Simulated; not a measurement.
# A defect in a wire: (4,0) C nanotube, B and B in place of neighbours C and C

Wanted: the relaxed defect and the transmission past it, beside the channels of the perfect wire.

Program: an electronic-structure code. Level of theory: DFT PBE, plane waves, PAW; relaxation of a wire's period, in the first sound run; inputs show where later runs differ. Results are calculated unless marked as measured.

**1. Set-up**

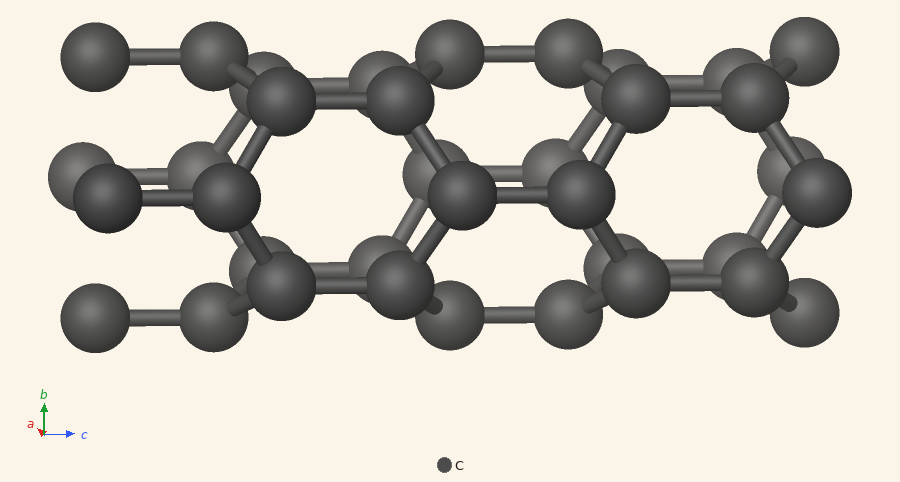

The cell as given, from the side, with the c axis across the page (carbon dark grey). 1×1×2 cells are drawn. Some periodic images of atoms are drawn too.

The cell holds 16 atoms: 16 C. Its edges and angles: a = 9.932 Å, b = 9.932 Å, c = 4.260 Å, α = 90.0°, β = 90.0°, γ = 90.0°. Vacuum lies along a and b. The structure's axis is c.

**2. Relaxation of atoms and period**

Band widths follow the bond lengths, so the wire is relaxed first. The atoms and the third cell vector are free; the box across stays fixed as vacuum. A Fermi-Dirac smearing is set since the result may be a metal. The pressure printed is a third of the stress's trace over the whole box, vacuum included; only the stress along the axis is relaxed.

Contents of input.yaml:

```yaml
crystal:
  lattice:
    - [9.932, 0.0, 0.0]
    - [0.0, 9.932, 0.0]
    - [0.0, 0.0, 4.26]
  atoms:
    - { symbol: C, position: [0.342327829, 0.499977252, 0.0] }
    - { symbol: C, position: [0.499977252, 0.657626674, 0.0] }
    - { symbol: C, position: [0.499977252, 0.342327829, 0.0] }
    - { symbol: C, position: [0.657626674, 0.499977252, 0.0] }
    - { symbol: C, position: [0.342327829, 0.499977252, 0.333333333] }
    - { symbol: C, position: [0.499977252, 0.657626674, 0.333333333] }
    - { symbol: C, position: [0.499977252, 0.342327829, 0.333333333] }
    - { symbol: C, position: [0.657626674, 0.499977252, 0.333333333] }
    - { symbol: C, position: [0.388502276, 0.611452227, 0.5] }
    - { symbol: C, position: [0.388502276, 0.388502276, 0.5] }
    - { symbol: C, position: [0.611452227, 0.611452227, 0.5] }
    - { symbol: C, position: [0.611452227, 0.388502276, 0.5] }
    - { symbol: C, position: [0.388502276, 0.611452227, 0.833333333] }
    - { symbol: C, position: [0.388502276, 0.388502276, 0.833333333] }
    - { symbol: C, position: [0.611452227, 0.611452227, 0.833333333] }
    - { symbol: C, position: [0.611452227, 0.388502276, 0.833333333] }
kpoints:
  mp_grid: { grid: [1, 1, 19] }
scf:
  occupations: { method: fermi_dirac, width: 0.05 }
hamiltonian:
  xc: pbe
relax:
  cell: { fix: [a, b, alpha, beta, gamma] }
  max_steps: 60
```

On the command line:

```console
> dft run input.yaml --threads 4 --pin off --max-ram 16384MiB --backend cpu --events-out ev --progress --plain --runs-dir out
```

Numbers of over 12 decimals in the logs are rounded to 6 here.

What it wrote:

```text
Engine: dft, aarch64-unknown-linux-gnu
Pseudopotentials: kind: paw
Pseudopotential: C, paw, valence charge 4, recommended cutoff 420 eV (normal), C.paw
Functional definition: PBE
  parameter kappa = 0.804
  parameter beta = 0.066725
  exchange = pbe_x(kappa = kappa, mu = beta*pi^2/3)
  correlation = pbe_c(beta = beta)
Crystal: 16 atoms, lattice volume = 420.226 Å³
Basis set: ecut = 420 eV, 8195 PW (Γ), exchange–correlation on 144×144×60 points (8 copies of the dense FFT grid, shifted against one another)
Bands: 48, of which v1, the nominal top of the filled ones, is band 32 counted from 1 (31 counted from 0)
Symmetry: 16 space group operations
Space group: P4/mmm (ITA 123), of the structure as read, at distance tolerance 7.5e-5 Å
k-points: 10 of 19
Non-local potential: C, projectors of the file, l = 0: 2, l = 1: 2, l = 2: 1
PAW form: soft (Blöchl's): semilocal exchange-correlation on the pseudo side does not see the compensation charge
PAW one-centre angular grid: C, 110 points (default); XC on 64 Gauss nodes
Initial density: superposition of atomic densities (neutral atoms: chi_scale 0, normalization atom), corrected by the library's trained network
Initial wavefunctions: pseudopotential atomic-orbital guess
Functional: x = pbe(κ = 0.804, μ = 0.219515), c = pbe(β = 0.066725)
SCF iter   1: F=—  HF=-4000.759177 eV  |F-HF|=—  |Δ(HF+E_count)|=         —  Δρ=7.08e-3  dr2=1.08e-1  ethr=1.77e-3  ⟨swp⟩=12.1  Hψ=3260  notcnv=0  defer=55
preconditioner: auto → LDOS  [metal: Δε(μ)=0.043 eV  Ē_g=14.052 eV  σ=0.050 eV  W_gap=0.21  n_scr=54 (ndim 8)  ℏωp=14.5 eV  f_vac=0.637  D(μ)=8.24/eV (n_scr^D=42)  β→1.0]
SCF iter   2: F=—  HF=-4000.778898 eV  |F-HF|=—  |Δ(HF+E_count)|=   1.97e-2  Δρ=1.54e-3  dr2=7.97e-3  ethr=1.68e-4  ⟨swp⟩=3.9  Hψ=994  notcnv=0  defer=86
SCF iter   3: F=—  HF=-4000.781795 eV  |F-HF|=—  |Δ(HF+E_count)|=   2.90e-3  Δρ=4.31e-4  dr2=7.21e-4  ethr=1.25e-5  ⟨swp⟩=2.4  Hψ=808  notcnv=0  defer=86
SCF iter   4: F=—  HF=-4000.782224 eV  |F-HF|=—  |Δ(HF+E_count)|=   4.30e-4  Δρ=1.54e-4  dr2=1.09e-4  ethr=1.13e-6  ⟨swp⟩=2.1  Hψ=761  notcnv=0  defer=86
SCF iter   5: F=—  HF=-4000.782314 eV  |F-HF|=—  |Δ(HF+E_count)|=   8.99e-5  Δρ=4.37e-5  dr2=5.08e-6  ethr=1.71e-7  ⟨swp⟩=2.1  Hψ=729  notcnv=0  defer=86
SCF iter   6: F=—  HF=-4000.782473 eV  |F-HF|=—  |Δ(HF+E_count)|=   1.59e-4  Δρ=9.16e-6  dr2=3.35e-7  ethr=7.94e-9  ⟨swp⟩=2.1  Hψ=784  notcnv=0  defer=86
SCF iter   7: F=-4000.782475 eV  HF=-4000.782474 eV  |F-HF|=1.07e-7  |Δ(HF+E_count)|=   1.02e-6  Δρ=2.31e-6  dr2=2.17e-8  ethr=1.56e-10  ⟨swp⟩=5.0  Hψ=1768  notcnv=0
SCF 1 converged in 7 iterations: F = -4000.782475 eV  dr2 = 2.17e-8
  greatest PAW one-centre occupation: 0.684 electrons in one spin orbital (limit 2), on the C atom at site 15 (counted from 0), in its partial waves of l = 0
relax step   1: F+E_penalty+E_count = -4000.78247460 eV  Δ(F+E_penalty+E_count) = +0.000e0 eV  max|allowed force component| = 2.360e0 eV/Å  Δτ_max = 0.0000 Å  P = +8.733 GPa  Ω = 420.226 Å³  fix = [a, b, alpha, beta, gamma]  reactions: a +11.211, b +11.211 GPa  (7 SCF iters, dr2 threshold 1.00e-7 eV, accepted)
Crystal: 16 atoms, lattice volume = 419.466 Å³
Basis set: ecut = 420 eV, 8187 PW (Γ), exchange–correlation on 144×144×60 points (8 copies of the dense FFT grid, shifted against one another)
Initial density: handed on by an earlier stage of this run
Initial wavefunctions: those handed on with the density
iter 1 solved again at ethr=1.33e-3 eV; its pass at ethr=3.10e-3 eV (dr2=8.49e-1 eV) is discarded
SCF iter   1: F=—  HF=-4002.717880 eV  |F-HF|=—  |Δ(HF+E_count)|=         —  Δρ=1.41e-2  dr2=7.98e-1  ethr=1.33e-3  ⟨swp⟩=2.8  Hψ=2095  notcnv=0
preconditioner: auto → LDOS  [insulator: Δε(μ)=0.211 eV  Ē_g=13.456 eV  σ=0.050 eV  W_gap=0.60  n_scr=54 (ndim 8)  ℏωp=14.5 eV  f_vac=0.624  D(μ)=5.19/eV (n_scr^D=22)  ε∞_Penn≈2.2  β→1.0]
SCF iter   2: F=—  HF=-4002.560762 eV  |F-HF|=—  |Δ(HF+E_count)|=   1.57e-1  Δρ=7.41e-3  dr2=3.24e-1  ethr=1.25e-3  ⟨swp⟩=3.8  Hψ=1268  notcnv=0  defer=8
SCF iter   3: F=—  HF=-4002.484123 eV  |F-HF|=—  |Δ(HF+E_count)|=   7.66e-2  Δρ=1.12e-3  dr2=3.85e-3  ethr=5.06e-4  ⟨swp⟩=3.2  Hψ=852  notcnv=0  defer=53
SCF iter   4: F=—  HF=-4002.485169 eV  |F-HF|=—  |Δ(HF+E_count)|=   1.05e-3  Δρ=2.47e-4  dr2=2.31e-4  ethr=6.01e-6  ⟨swp⟩=2.0  Hψ=810  notcnv=0  defer=71
SCF iter   5: F=—  HF=-4002.485422 eV  |F-HF|=—  |Δ(HF+E_count)|=   2.53e-4  Δρ=7.26e-5  dr2=3.33e-5  ethr=3.62e-7  ⟨swp⟩=2.0  Hψ=806  notcnv=0  defer=71
SCF iter   6: F=—  HF=-4002.485423 eV  |F-HF|=—  |Δ(HF+E_count)|=   5.54e-7  Δρ=1.49e-5  dr2=1.77e-6  ethr=5.20e-8  ⟨swp⟩=2.0  Hψ=697  notcnv=0  defer=71
SCF iter   7: F=-4002.485423 eV  HF=-4002.485423 eV  |F-HF|=1.80e-7  |Δ(HF+E_count)|=   4.11e-7  Δρ=4.55e-6  dr2=6.84e-8  ethr=2.50e-9  ⟨swp⟩=5.0  Hψ=1602  notcnv=0
SCF 2 converged in 7 iterations: F = -4002.485423 eV  dr2 = 6.84e-8
  greatest PAW one-centre occupation: 0.672 electrons in one spin orbital (limit 2), on the C atom at site 12 (counted from 0), in its partial waves of l = 0
relax step   2: F+E_penalty+E_count = -4002.48542312 eV  Δ(F+E_penalty+E_count) = -1.703e0 eV  max|allowed force component| = 1.492e0 eV/Å  Δτ_max = 0.0628 Å  P = +3.198 GPa  Ω = 419.466 Å³  energy of the carried Pulay correction = +8.605e-4 eV  fix = [a, b, alpha, beta, gamma]  reactions: a +5.514, b +5.514 GPa  (7 SCF iters, dr2 threshold 1.60e-6 eV, accepted)
Crystal: 16 atoms, lattice volume = 412.635 Å³
Basis set: ecut = 420 eV, 8033 PW (Γ), exchange–correlation on 144×144×60 points (8 copies of the dense FFT grid, shifted against one another)
iter 1 solved again at ethr=1.35e-3 eV; its pass at ethr=3.10e-3 eV (dr2=8.62e-1 eV) is discarded
SCF iter   1: F=—  HF=-4003.385720 eV  |F-HF|=—  |Δ(HF+E_count)|=         —  Δρ=1.59e-2  dr2=8.43e-1  ethr=1.35e-3  ⟨swp⟩=3.1  Hψ=2370  notcnv=0  defer=3
preconditioner: auto → LDOS  [metal: Δε(μ)=0.004 eV  Ē_g=13.318 eV  σ=0.050 eV  W_gap=0.02  n_scr=54 (ndim 8)  ℏωp=14.6 eV  f_vac=0.609  D(μ)=3.23/eV (n_scr^D=8)  β→1.0]
SCF iter   2: F=—  HF=-4003.270183 eV  |F-HF|=—  |Δ(HF+E_count)|=   1.16e-1  Δρ=8.19e-3  dr2=5.29e-1  ethr=1.32e-3  ⟨swp⟩=4.0  Hψ=1213  notcnv=0  defer=3
SCF iter   3: F=—  HF=-4003.111487 eV  |F-HF|=—  |Δ(HF+E_count)|=   1.59e-1  Δρ=9.88e-4  dr2=2.15e-3  ethr=8.26e-4  ⟨swp⟩=3.1  Hψ=861  notcnv=0  defer=29
SCF iter   4: F=—  HF=-4003.111056 eV  |F-HF|=—  |Δ(HF+E_count)|=   4.30e-4  Δρ=1.77e-4  dr2=6.83e-5  ethr=3.35e-6  ⟨swp⟩=2.3  Hψ=847  notcnv=0  defer=79
SCF iter   5: F=—  HF=-4003.111204 eV  |F-HF|=—  |Δ(HF+E_count)|=   1.48e-4  Δρ=3.66e-5  dr2=4.03e-6  ethr=1.07e-7  ⟨swp⟩=2.0  Hψ=706  notcnv=0  defer=79
SCF iter   6: F=-4003.111208 eV  HF=-4003.111208 eV  |F-HF|=9.84e-8  |Δ(HF+E_count)|=   3.54e-6  Δρ=1.06e-5  dr2=5.29e-7  ethr=2.50e-9  ⟨swp⟩=5.0  Hψ=1732  notcnv=0
SCF 3 converged in 6 iterations: F = -4003.111208 eV  dr2 = 5.29e-7
  greatest PAW one-centre occupation: 0.666 electrons in one spin orbital (limit 2), on the C atom at site 7 (counted from 0), in its partial waves of l = 0
relax step   3: F+E_penalty+E_count = -4003.11120756 eV  Δ(F+E_penalty+E_count) = -6.258e-1 eV  max|allowed force component| = 2.345e-1 eV/Å  Δτ_max = 0.0666 Å  P = +0.389 GPa  Ω = 412.635 Å³  energy of the carried Pulay correction = +8.665e-3 eV  fix = [a, b, alpha, beta, gamma]  reactions: a -0.403, b -0.403 GPa  (6 SCF iters, dr2 threshold 1.60e-6 eV, accepted)
[...]
relax step   4: F+E_penalty+E_count = -4003.13962144 eV  Δ(F+E_penalty+E_count) = -2.841e-2 eV  max|allowed force component| = 9.463e-2 eV/Å  Δτ_max = 0.0088 Å  P = -0.052 GPa  Ω = 415.832 Å³  energy of the carried Pulay correction = +4.997e-3 eV  fix = [a, b, alpha, beta, gamma]  reactions: a -0.029, b -0.029 GPa  (5 SCF iters, dr2 threshold 1.60e-6 eV, accepted)
[...]
relax step   5: F+E_penalty+E_count = -4003.14013822 eV  Δ(F+E_penalty+E_count) = -5.168e-4 eV  max|allowed force component| = 1.879e-2 eV/Å  Δτ_max = 0.0008 Å  P = -0.051 GPa  Ω = 415.953 Å³  energy of the carried Pulay correction = +4.858e-3 eV  fix = [a, b, alpha, beta, gamma]  reactions: a -0.039, b -0.039 GPa  (3 SCF iters, dr2 threshold 5.60e-7 eV, accepted)
[...]
relax step   6: F+E_penalty+E_count = -4003.14030284 eV  Δ(F+E_penalty+E_count) = -1.646e-4 eV  max|allowed force component| = 8.784e-3 eV/Å  Δτ_max = 0.0003 Å  P = +0.015 GPa  Ω = 415.825 Å³  energy of the carried Pulay correction = +5.005e-3 eV  fix = [a, b, alpha, beta, gamma]  reactions: a -0.016, b -0.016 GPa  (4 SCF iters, dr2 threshold 2.21e-8 eV, accepted)
[...]
relax step   7: F+E_penalty+E_count = -4003.14021502 eV  Δ(F+E_penalty+E_count) = +8.782e-5 eV  max|allowed force component| = 5.737e-4 eV/Å  Δτ_max = 0.0000 Å  P = -0.018 GPa  Ω = 415.919 Å³  energy of the carried Pulay correction = +4.897e-3 eV  fix = [a, b, alpha, beta, gamma]  reactions: a -0.021, b -0.021 GPa  (4 SCF iters, dr2 threshold 1.43e-8 eV, accepted)
Initial wavefunctions: pseudopotential atomic-orbital guess (no wavefunctions were taken with the density)
iter 1 solved again at ethr=6.71e-8 eV; its pass at ethr=3.10e-3 eV (dr2=4.29e-5 eV) is discarded
SCF iter   1: F=—  HF=-4003.135550 eV  |F-HF|=—  |Δ(HF+E_count)|=         —  Δρ=4.03e-5  dr2=8.51e-7  ethr=6.71e-8  ⟨swp⟩=8.7  Hψ=5483  notcnv=0  defer=4
preconditioner: auto → LDOS  [metal: Δε(μ)=0.048 eV  Ē_g=13.360 eV  σ=0.050 eV  W_gap=0.24  n_scr=54 (ndim 8)  ℏωp=14.6 eV  f_vac=0.614  D(μ)=3.06/eV (n_scr^D=8)  β→1.0]
SCF iter   2: F=—  HF=-4003.135671 eV  |F-HF|=—  |Δ(HF+E_count)|=   1.20e-4  Δρ=3.02e-6  dr2=1.76e-8  ethr=1.33e-9  ⟨swp⟩=2.2  Hψ=858  notcnv=0  defer=3
SCF iter   3: F=—  HF=-4003.135671 eV  |F-HF|=—  |Δ(HF+E_count)|=  1.50e-10  Δρ=5.10e-7  dr2=8.00e-10  ethr=2.74e-11  ⟨swp⟩=3.1  Hψ=986  notcnv=0  defer=3
SCF iter   4: F=-4003.135671 eV  HF=-4003.135671 eV  |F-HF|=1.50e-11  |Δ(HF+E_count)|=  2.05e-11  Δρ=1.02e-7  dr2=2.97e-11  ethr=1.00e-12  ⟨swp⟩=5.0  Hψ=1732  notcnv=0
SCF 8 converged in 4 iterations: F = -4003.135671 eV  dr2 = 2.97e-11
relax step   8: F+E_penalty+E_count = -4003.13567051 eV  Δ(F+E_penalty+E_count) = +4.545e-3 eV  max|allowed force component| = 7.891e-4 eV/Å  Δτ_max = 0.0000 Å  P = -0.024 GPa  Ω = 415.919 Å³  fix = [a, b, alpha, beta, gamma]  reactions: a -0.014, b -0.014 GPa  stress off target by 4.50e-2 GPa on what of the cell is left free  SCF on the basis re-selected at this cell (its energy is not comparable with the rows above)  (4 SCF iters)
basis re-selected at this cell: Δ(F+E_penalty+E_count) = +4.545e-3 eV, ΔP = -0.006 GPa vs the last step (what re-selecting the basis moved, of the pressure what is left beyond the Pulay correction that the steps carried, after the strain that the cell walked since its last selection, with what the two solves' SCF thresholds leave and, on support functions, any second-order correction that the steps lacked; it is no m [...]
SCF converged after 4 iterations
Free energy (F): -4003.135671 eV
Harris-Foulkes:  -4003.135671 eV  (|F-HF|=1.50e-11)
Internal energy: -4003.113420 eV  (E = F + TS)
E sigma→0 (E₀):  -4003.124545 eV
Entropy (-TS):   -0.022251 eV (-1.391 meV/atom)
Fermi energy:    -1.685232 eV
--- Per-component energies (eV) ---
  E_band       = -619.658622
  E_kinetic    = 1442.455251
  E_local      = -12735.138496  (includes V_loc(G=0)·N_el)
  E_nonlocal   = 435.012881
  E_hartree    = 5644.022259
  E_xc         = -762.451308
  E_vxc        = -943.685888  (∫ρ·V_xc dr)
  E_paw        = -1587.503432  (= ΣΔE_a)
  E_vpaw       = -106.347228  (= ΣTr[D̂ρ^β])
  E_aug_tail   = 0.000119  (compensation charges beyond the density's cutoff)
  E_ewald      = 3560.489307
  E_smearing   = -0.022251  (= −TS)
  E_closure    = -0.000000  (closes the sum)
  Σ components = -4003.135671   (vs F -4003.135671, Δ=0.00e0)
--- Forces (eV/Å), atoms counted from 1 ---
  atom   1  C     -0.00019365     0.00000000     0.00078910
  atom   2  C     -0.00000000     0.00019365     0.00078910
  atom   3  C     -0.00000000    -0.00019365     0.00078910
  atom   4  C      0.00019365     0.00000000     0.00078910
  atom   5  C     -0.00019365    -0.00000000    -0.00078910
  atom   6  C     -0.00000000     0.00019365    -0.00078910
  atom   7  C     -0.00000000    -0.00019365    -0.00078910
  atom   8  C      0.00019365     0.00000000    -0.00078910
  atom   9  C      0.00008178    -0.00008178     0.00028133
  atom  10  C      0.00008178     0.00008178     0.00028133
  atom  11  C     -0.00008178    -0.00008178     0.00028133
  atom  12  C     -0.00008178     0.00008178     0.00028133
  atom  13  C      0.00008178    -0.00008178    -0.00028133
  atom  14  C      0.00008178     0.00008178    -0.00028133
  atom  15  C     -0.00008178    -0.00008178    -0.00028133
  atom  16  C     -0.00008178     0.00008178    -0.00028133
  max |Σ_I F_I| component: 2.17e-19 eV/Å
--- Stress (GPa, compression-positive) ---
       -0.014227       0.000000       0.000000
        0.000000      -0.014227       0.000000
        0.000000       0.000000      -0.045013
  P = ⅓ Tr σ = -0.0245 GPa (-0.245 kbar)
--- Relaxed structure (7 steps of the walk, 7 accepted, 1 SCFs on fresh bases) ---
  F+E_penalty+E_count = -4003.13567051 eV   max|allowed force component| = 7.891e-4 eV/Å   (the final SCF, on the basis selected at the relaxed cell)
  cell:  # Å, volume = 415.9193 Å³
    - [9.932, 0.0, 0.0]
    - [0.0, 9.932, 0.0]
    - [0.0, 0.0, 4.216340]
  atoms:
    - { symbol: C, position: [0.330193, 0.499977251625, 0.00206696] }
    - { symbol: C, position: [0.499977251625, 0.669762, 0.00206696] }
    - { symbol: C, position: [0.499977251625, 0.330193, 0.00206696] }
    - { symbol: C, position: [0.669762, 0.499977251625, 0.00206696] }
    - { symbol: C, position: [0.330193, 0.499977251625, 0.331266] }
    - { symbol: C, position: [0.499977251625, 0.669762, 0.331266] }
    - { symbol: C, position: [0.499977251625, 0.330193, 0.331266] }
    - { symbol: C, position: [0.669762, 0.499977251625, 0.331266] }
    - { symbol: C, position: [0.379906, 0.620048, 0.502108] }
    - { symbol: C, position: [0.379906, 0.379906, 0.502108] }
    - { symbol: C, position: [0.620048, 0.620048, 0.502108] }
    - { symbol: C, position: [0.620048, 0.379906, 0.502108] }
    - { symbol: C, position: [0.379906, 0.620048, 0.831226] }
    - { symbol: C, position: [0.379906, 0.379906, 0.831226] }
    - { symbol: C, position: [0.620048, 0.620048, 0.831226] }
    - { symbol: C, position: [0.620048, 0.379906, 0.831226] }
```

Run time: 26 s. Hardware: 4 threads of Arm Neoverse V1, shared host; peak memory 0.88 GiB.

The steps of the relaxation:

```tsv
step	energy less that of the first step (eV)	largest force component (eV/Å)	pressure (GPa)	volume (Å³)
1	0.0000	2.3600	8.73	420.23
2	-1.7029	1.4922	3.20	419.47
3	-2.3287	0.2345	0.39	412.63
4	-2.3571	0.0946	-0.05	415.83
5	-2.3577	0.0188	-0.05	415.95
6	-2.3578	0.0088	0.01	415.82
7	-2.3577	0.0006	-0.02	415.92
8*	-2.3532	0.0008	-0.02	415.92
```

Relaxation steps marked * repeat the geometry before them on a plane-wave basis chosen anew for their cell, so energy and pressure can jump there.

The run keeps the 16 symmetry operations that it works with, so distortions that break them were not tested.

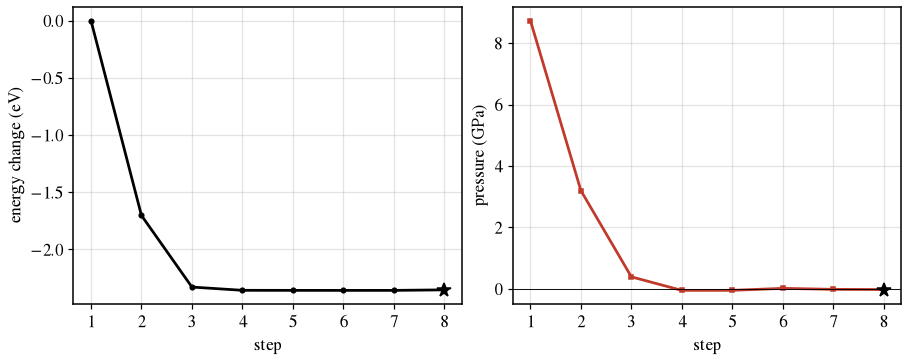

Energy and pressure along the relaxation. Stars mark steps on a basis chosen anew.

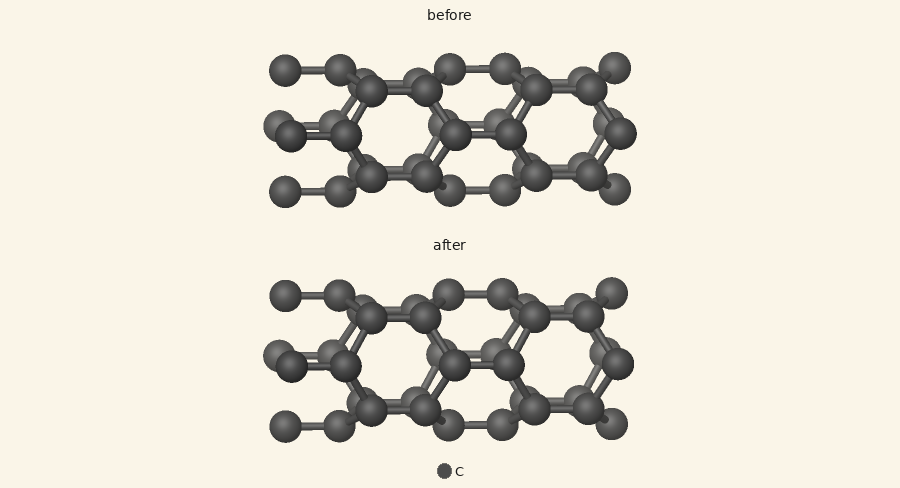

The structure before and after the relaxation, drawn at the same scale.

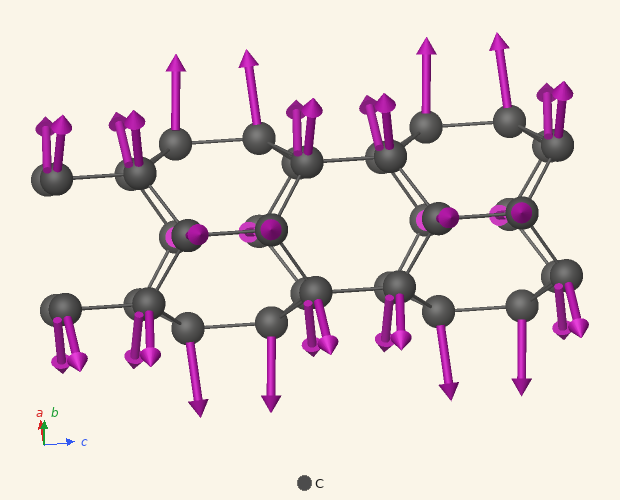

Displacements in the relaxation, exaggerated, measured against the changing cell; the longest in the cell stands for 0.12 Å. 1×1×2 cells are drawn. Some periodic images of atoms are drawn too.

```tsv
cell as run	before	after	change
c (Å)	4.260	4.216	-1.0 %
```

The atoms that moved most (Å, along periodic axes as changes of fractional coordinates times the final cell, across vacuum about the mean position):

```tsv
atom	dx	dy	dz	length
C11	0.085	0.085	0.009	0.121
C15	0.085	0.085	-0.009	0.121
C9	-0.085	0.085	0.009	0.121
C12	0.085	-0.085	0.009	0.121
C13	-0.085	0.085	-0.009	0.121
C16	0.085	-0.085	-0.009	0.121
C10	-0.085	-0.085	0.009	0.121
C14	-0.085	-0.085	-0.009	0.121
```

Final coordinates:

```cif
data_structure
_symmetry_space_group_name_H-M 'P 1'
_symmetry_Int_Tables_number 1
_cell_length_a 9.9320
_cell_length_b 9.9320
_cell_length_c 4.2163
_cell_angle_alpha 90.000
_cell_angle_beta 90.000
_cell_angle_gamma 90.000
_cell_volume 415.92
loop_
_atom_site_label
_atom_site_type_symbol
_atom_site_fract_x
_atom_site_fract_y
_atom_site_fract_z
_atom_site_occupancy
C1 C 0.33019 0.49998 0.00207 1
C2 C 0.49998 0.66976 0.00207 1
C3 C 0.49998 0.33019 0.00207 1
C4 C 0.66976 0.49998 0.00207 1
C5 C 0.33019 0.49998 0.33127 1
C6 C 0.49998 0.66976 0.33127 1
C7 C 0.49998 0.33019 0.33127 1
C8 C 0.66976 0.49998 0.33127 1
C9 C 0.37991 0.62005 0.50211 1
C10 C 0.37991 0.37991 0.50211 1
C11 C 0.62005 0.62005 0.50211 1
C12 C 0.62005 0.37991 0.50211 1
C13 C 0.37991 0.62005 0.83123 1
C14 C 0.37991 0.37991 0.83123 1
C15 C 0.62005 0.62005 0.83123 1
C16 C 0.62005 0.37991 0.83123 1
```

Numbers from this step:

- energy at zero smearing: -4003.1245 eV
- cell length along the wire: 4.216 Å

The cell's length comes to 4.216 Å with spin left out.

(Continued in part 2 of 4.)

[Logs are printed without paths, hosts, clocks, repeated set-up lines and the standing remarks that a program may print on its own settings, such as how far it seeks lower states.]

[Hosts, paths, dates, database ids (printed as entryN), source tags and the programs' standing remarks are cut or masked in the printed files.]
